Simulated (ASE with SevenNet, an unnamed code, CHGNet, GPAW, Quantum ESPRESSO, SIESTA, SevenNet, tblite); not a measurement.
# Machine-learned potentials on generalised stacking fault on (111) (glide set) of a GaP-AlP solid solution (72 atoms): settings against a plane-wave reference

Aim: run generalised stacking fault on (111) (glide set) of a GaP-AlP solid solution (72 atoms) in machine-learned potentials and see how near its forces come to a plane-wave reference.

Calculated with ASE with SevenNet; the method is named at each step.

### 1. The starting structure

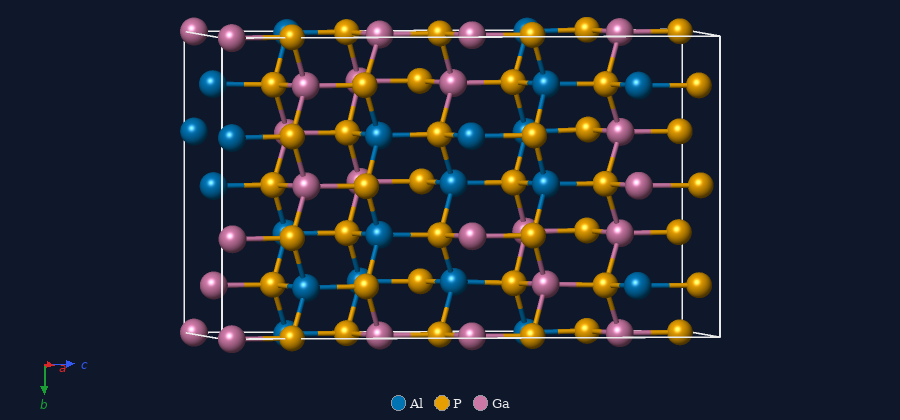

The starting structure, seen from the side, with the c axis across the page (aluminium blue, phosphorus orange, gallium pink). Bonds to atoms that aren't drawn are left out. Some periodic images of atoms are drawn too.

The cell holds 72 atoms: 18 Al, 36 P and 18 Ga. Cell: a = 6.683 Å, b = 11.576 Å, c = 19.233 Å, α = 90.0°, β = 83.3°, γ = 90.0°. Zinc-blende GaP lattice (a = 5.4569 Å, the value set for the mixture), cell with z along [111], 1 x 3 x 2 periods; the third cell vector is tilted by 0.333 of 1/2[11-2] and lengthened by 0.2 Å, so the cell holds one fault (glide set); displaced by a Gaussian of 0.01 Å; 18 of 36 Ga sites given to Al at random (lattice constant by Vegard's rule between GaP and AlP). Then every atom was moved at random, 0.02 Å r.m.s. a Cartesian component. The structure's axis is c.

The yardstick, on the same geometry:

| Property | Result |
| --- | --- |
| method | Kohn-Sham DFT, PBE, PAW, plane waves (unnamed code); cutoff 420 eV, Γ point, fermi-dirac smearing of 0.05 eV; PAW set soft_2 |
| r.m.s. force component | 0.4057 eV/Å |
| longest force | 1.624 eV/Å |
| pressure | 1.212 GPa |
| gap (highest filled to lowest empty level) | 1.328 eV |
| SCF cycles | 9 |
| time | 21 s on 4 threads of Arm Neoverse V1, shared host |
| CPU time | 76 s |

### 2. SevenNet 0 potential

Method: machine-learned interatomic potential SevenNet 0, trained on PBE(+U) plane-wave data.

Contents of run.py:

```python
import numpy as np
from ase.io import read
import mlip  # loads the published weights by name

atoms = read("structure.xyz")
atoms.calc = mlip.calc("7net-0")
energy = atoms.get_potential_energy()
forces = atoms.get_forces()
print(f"energy {energy:.6f} eV")
print("forces (eV/A)")
for i, (a, f) in enumerate(zip(atoms, forces)):
    print(f"{i:4d} {a.symbol:2s} {f[0]:10.5f} {f[1]:10.5f} {f[2]:10.5f}")
stress = -atoms.get_stress(voigt=False) * 160.21766
print("stress (GPa, compression positive)")
for row in stress:
    print(" ".join(f"{x:10.4f}" for x in row))
```

Contents of structure.xyz:

```xyz
72
Lattice="6.68331 0.00000 0.00000 0.00000 11.57583 0.00000 2.22775 0.00000 19.10326" Properties=species:S:1:pos:R:3 pbc="T T T"
Al 3.32927 1.90202 0.38378
P 3.37534 1.94323 2.76749
Ga 5.52983 1.91835 3.54919
P 5.55030 1.90283 5.86298
Ga 6.69962 0.00498 0.38111
P 6.63403 11.57120 2.76558
Al 2.22235 0.00278 3.55454
P 2.18831 11.56495 5.90692
Ga 4.43065 0.00463 6.70715
P 4.47442 11.55777 9.06488
Al 3.35941 5.81859 0.40671
P 3.32093 5.79926 2.74972
Ga 5.59774 5.77437 3.56066
P 5.57098 5.78757 5.92564
Al 6.69452 3.84688 0.38550
P 6.66564 3.80810 2.76271
Ga 2.22102 3.85313 3.58549
P 2.18630 3.86123 5.93099
Al 4.41080 3.89260 6.67735
P 4.50269 3.86285 9.03966
Ga 1.10414 1.92934 6.64851
P 1.10405 1.93409 9.02553
Ga 3.32322 1.94289 9.84487
P 3.36220 1.92205 12.19590
Al 5.57961 1.92483 13.00015
P 5.55174 1.93953 15.35959
Ga 6.66361 11.55036 9.84716
P 6.66784 11.55905 12.22284
Al 2.23368 0.02790 13.00416
P 2.23747 11.55511 15.35425
Ga 4.46276 11.56611 16.14875
P 4.42418 11.55569 18.52405
Ga 3.36413 9.64105 0.41511
P 3.34996 9.63225 2.73559
Al 5.60128 9.67959 3.54633
P 5.57947 9.64000 5.92220
Ga 6.68832 7.73914 0.41034
P 6.68527 7.71645 2.75622
Al 2.24572 7.71460 3.51997
P 2.24505 7.71633 5.91150
Al 4.49251 7.70499 6.68003
P 4.45390 7.73856 9.07921
Ga 1.12506 5.79810 6.68347
P 1.11038 5.79972 9.09926
Al 3.33755 5.79243 9.85766
P 3.33064 5.78386 12.22379
Al 5.61096 5.76280 12.98926
P 5.53965 5.77449 15.34355
Al 6.64360 3.85718 9.82118
P 6.71970 3.84537 12.28072
Al 2.20479 3.89480 12.98162
P 2.21497 3.81574 15.40372
Ga 4.45670 3.82824 16.17530
P 4.47323 3.82373 18.50858
Al 7.79448 1.92020 16.15066
P 7.81580 1.93247 18.51698
[... 12 atom lines left out ...]
Ga 7.82081 5.77044 16.15582
P 7.78742 5.77761 18.59454
Al 7.80613 9.61847 16.11475
P 7.80740 9.61569 18.52978
```

Launch:

```sh
OMP_NUM_THREADS=1 python run.py > output.txt
```

The program printed:

```text
energy -352.662109 eV
forces (eV/A)
   0 Al    0.20305    0.07145   -0.84717
   1 P    -0.75365   -0.22986   -0.44986
   2 Ga    0.32048   -0.04684   -0.00711
   3 P    -0.21084    0.52016    0.51401
   4 Ga   -0.31902   -0.06745   -0.74743
   5 P     0.64924    0.16566   -0.37565
   6 Al   -0.04594   -0.02141   -0.17262
   7 P     0.19824   -0.08456   -0.09211
   8 Ga    0.03731   -0.10770   -0.06035
   9 P    -0.57995   -0.11954    0.09743
  10 Al   -0.28231   -0.29409   -1.09186
  11 P     0.17642   -0.16763   -0.03232
  12 Ga   -0.19836   -0.03125   -0.12122
  13 P    -0.01513   -0.15171   -0.12716
  14 Al    0.08600   -0.01869   -0.80249
  15 P     0.20646    0.26495   -0.29761
  16 Ga   -0.03807    0.04367   -0.25551
  17 P     0.30338    0.01524   -0.12606
  18 Al    0.31559   -0.42519    0.00837
  19 P    -0.76606    0.11045   -0.09426
  20 Ga   -0.23605   -0.14776    0.21458
  21 P    -0.10079    0.00706    0.14941
  22 Ga    0.18562   -0.09682   -0.18761
  23 P    -0.15436    0.31822    0.24605
[...]
64 Ga    0.35571    0.02341    0.28541
  65 P    -0.16856    0.08145   -0.06420
  66 Ga    0.22763    0.01559   -0.24750
  67 P     0.13888    0.08474    1.50662
  68 Ga   -0.31099   -0.00600    0.35802
  69 P     0.19408    0.07638    0.44059
  70 Al    0.01958    0.07951    0.37213
  71 P    -0.04703    0.26794    0.53529
stress (GPa, compression positive)
    1.6933    -0.0173     0.0489
   -0.0173     1.4431    -0.0741
    0.0489    -0.0741     0.8274
```

Banners, paths, timers and routine set-up lines are dropped from the logs unmarked, and long logs keep their key lines alone; longer cuts are marked.

Numbers from this run, and their distance from the reference:

```yaml
r_m_s_force_component: 0.3439 eV/Å
r_m_s_difference_of_force_components: 135.2 meV/Å
longest_difference_of_force_vectors: 357.5 meV/Å
force_difference_over_r_m_s_force: 33.33 %
slope_of_forces_against_the_reference_s: 0.8037
correlation_of_force_components: 0.9482
pressure: 1.321 GPa
pressure_difference: 0.1092 GPa
```

Length of the force difference by element (eV/Å):

| element | atoms | mean | most |
| --- | --- | --- | --- |
| Al | 18 | 0.23 | 0.29 |
| Ga | 18 | 0.24 | 0.34 |
| P | 36 | 0.22 | 0.36 |

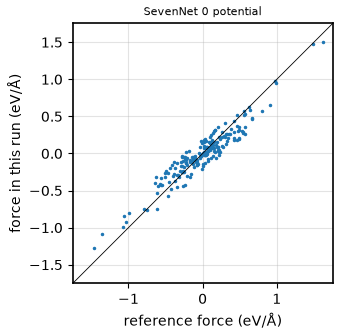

Force components against those of the reference; the line marks equality.

Local excerpt of 14 atoms (numbers count through the whole input) about Al71, picked at random; x, y, z are measured from there.

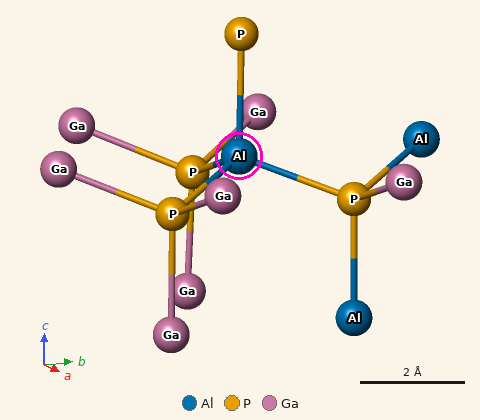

The atoms of the table, within 3.9 Å (arrows a, b, c point along x, y, z); some may hide others; the central atom is ringed.

| atom | x | y | z | distance (Å) | bonds | Fx | Fy | Fz (eV/Å) |
| --- | --- | --- | --- | --- | --- | --- | --- | --- |
| Al71 | 0.00 | 0.00 | 0.00 | 0.00 | 4 | 0.02 | 0.08 | 0.37 |
| P66 | 1.12 | -1.92 | -0.76 | 2.35 | 4 | -0.17 | 0.08 | -0.06 |
| P62 | -2.22 | 0.06 | -0.78 | 2.36 | 4 | 0.01 | -0.38 | 0.31 |
| P30 | 1.11 | 1.94 | -0.76 | 2.36 | 4 | -0.15 | 0.08 | 0.09 |
| P72 | 0.00 | 0.00 | 2.42 | 2.42 | 4 | -0.05 | 0.27 | 0.54 |
| Ga67 | 3.32 | -1.89 | 0.05 | 3.82 | 4 | 0.23 | 0.02 | -0.25 |
| Ga65 | 1.10 | -1.89 | -3.15 | 3.84 | 4 | 0.36 | 0.02 | 0.29 |
| Ga61 | -2.24 | 0.00 | -3.13 | 3.85 | 4 | 0.16 | 0.01 | 0.02 |
| Ga69 | 0.01 | -3.85 | 0.04 | 3.85 | 4 | -0.31 | -0.01 | 0.36 |
| Al29 | 1.11 | 1.99 | -3.11 | 3.85 | 4 | -0.04 | -0.19 | -0.08 |
| Ga67 | -3.36 | -1.89 | 0.05 | 3.86 | 4 | 0.23 | 0.02 | -0.25 |
| Ga31 | 3.34 | 1.95 | 0.03 | 3.87 | 4 | -0.09 | 0.11 | 0.09 |
| Ga31 | -3.34 | 1.95 | 0.03 | 3.87 | 4 | -0.09 | 0.11 | 0.09 |
| Al55 | -0.01 | 3.88 | 0.04 | 3.88 | 4 | -0.11 | -0.29 | 0.22 |

Atoms are counted from 1 here, from 0 in the log.

Forces lie 33 % from the reference's.

### 3. SevenNet l3i5 potential

Method: machine-learned interatomic potential SevenNet l3i5, trained on PBE(+U) plane-wave data.

run.py, as its differences from that of step 2:

```diff
@@ -5,3 +5,3 @@
 atoms = read("structure.xyz")
-atoms.calc = mlip.calc("7net-0")
+atoms.calc = mlip.calc("7net-l3i5")
 energy = atoms.get_potential_energy()
```

structure.xyz is that of step 2.

The program printed:

```text
energy -352.138123 eV
forces (eV/A)
   0 Al    0.19576    0.01091   -1.00858
   1 P    -0.76867   -0.24280   -0.35009
   2 Ga    0.35483   -0.06893   -0.06527
   3 P    -0.24843    0.46883    0.54546
   4 Ga   -0.28627   -0.13869   -0.81891
   5 P     0.73149    0.19027   -0.35738
   6 Al   -0.04147   -0.01264   -0.29481
   7 P     0.21662   -0.16874   -0.10018
   8 Ga    0.04774   -0.06872   -0.01954
   9 P    -0.57145   -0.13770    0.10886
  10 Al   -0.29165   -0.26948   -1.27863
  11 P     0.21320   -0.17635    0.07360
  12 Ga   -0.19272   -0.00856   -0.21625
  13 P    -0.01976   -0.07413   -0.10036
  14 Al    0.08637   -0.01009   -0.94703
  15 P     0.22511    0.31073   -0.23123
  16 Ga   -0.06833    0.06552   -0.31285
  17 P     0.31362    0.05714   -0.09415
  18 Al    0.31537   -0.48022    0.01156
  19 P    -0.80173    0.16259   -0.09157
  20 Ga   -0.22915   -0.15165    0.27833
  21 P    -0.09512    0.04550    0.17796
  22 Ga    0.18024   -0.13910   -0.20415
  23 P    -0.19913    0.34295    0.21369
[...]
64 Ga    0.30929   -0.00139    0.41357
  65 P    -0.22399    0.07384   -0.13576
  66 Ga    0.20376   -0.03120   -0.19006
  67 P     0.18111    0.06655    1.59037
  68 Ga   -0.30156   -0.00401    0.36366
  69 P     0.15605    0.02808    0.55409
  70 Al    0.01301    0.03676    0.49872
  71 P    -0.07621    0.26408    0.63386
stress (GPa, compression positive)
    1.5271    -0.0074     0.0346
   -0.0074     1.3110    -0.0856
    0.0346    -0.0856     0.5083
```

Against the reference:

```
r.m.s. force component                  : 0.3711 eV/Å
r.m.s. difference of force components   : 123 meV/Å
longest difference of force vectors     : 351.5 meV/Å
force difference over r.m.s. force      : 30.31 %
slope of forces against the reference's : 0.8725
correlation of force components         : 0.9537
pressure                                : 1.115 GPa
pressure difference                     : -0.0966 GPa
```

Against the first run (33 %), the force difference from the reference is 30 %.

### 4. Side by side

Differences are against the plane-wave reference, forces as r.m.s. over components; share is that over the reference's r.m.s. force, slope the least-squares factor from reference forces to these. Total energies of different programs have different zeros and aren't compared.

| run | Δ force, r.m.s. (meV/Å) | share (%) | slope | Δ pressure (GPa) | cores | CPU time | memory (GiB) |
| --- | --- | --- | --- | --- | --- | --- | --- |
| reference | - | - | - | - | 4 | 76 s | 1.7 |
| SevenNet 0 potential | 135 | 33.3 | 0.804 | 0.109 | - | - | - |
| SevenNet l3i5 potential | 123 | 30.3 | 0.873 | -0.0966 | - | - | - |

CPU time is summed over cores on a shared host, where runs went side by side, so it is rough. Memory under MPI is the largest rank's times the ranks.

### 5. Outcome

* nearest in forces: SevenNet l3i5 potential, 30 %

Machine-learned potentials differ by 30 % (SevenNet l3i5 potential) to 33 % (SevenNet 0 potential); they were trained on other programs' data. Among those trained on PBE data the slope goes as low as 0.80. Machine-learned potentials mimic data converged in k, so the reference's own k-point error enters their differences. The reference's stress is far from hydrostatic: its diagonal is -3.2, 6.2, 0.5 GPa, compression counted positive. The host structure and its lattice constant were typed by rule, without a check against the phase diagram. The electronic-structure runs sample only Γ, in a cell whose shortest periodic width is 7 Å.

[Also dropped from logs without a mark: logging warnings of Python, and SIESTA's first energy breakdown and zero terms.]

[Logs are printed without paths, hosts, clocks, repeated set-up lines and the standing remarks that a program may print on its own settings, such as how far it seeks lower states.]

[Hosts, paths, dates, database ids (printed as entryN), source tags and the programs' standing remarks are cut or masked in the printed files.]

[This study's Quantum ESPRESSO runs used version 7.5.]
